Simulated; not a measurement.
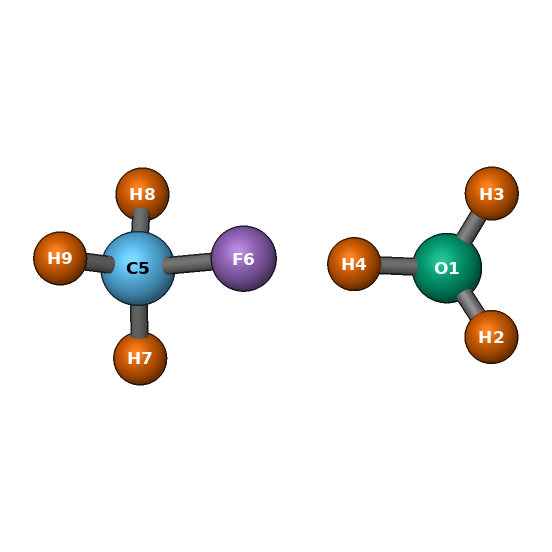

The questions are on Mulliken charges. State: charge +1, singlet. The computed structure is the end point of a PBE-D4/def2-SVP optimisation. No frequency run is at hand to confirm it as a minimum. Method: RKS PBE-D4/def2-SVP.

Which atom carries the highest charge (most positive or least negative)?

Answer. H4 (0.28 e).

And the lowest?

Answer. F6 (−0.25 e).

Give the Mulliken charges atom by atom.

| atom | value (e) |
| --- | --- |
| O1 | −0.03 |
| H2 | 0.27 |
| H3 | 0.27 |
| H4 | 0.28 |
| C5 | 0.13 |
| F6 | −0.25 |
| H7 | 0.11 |
| H8 | 0.10 |
| H9 | 0.13 |

Mulliken values depend strongly on the basis set and can even reverse the polarity of a bond.

The run behind this (9 atoms in its input) took 8 s of wall time on 4 threads of Arm Neoverse V2. The host was shared, so the time is rough. The program was a development build.
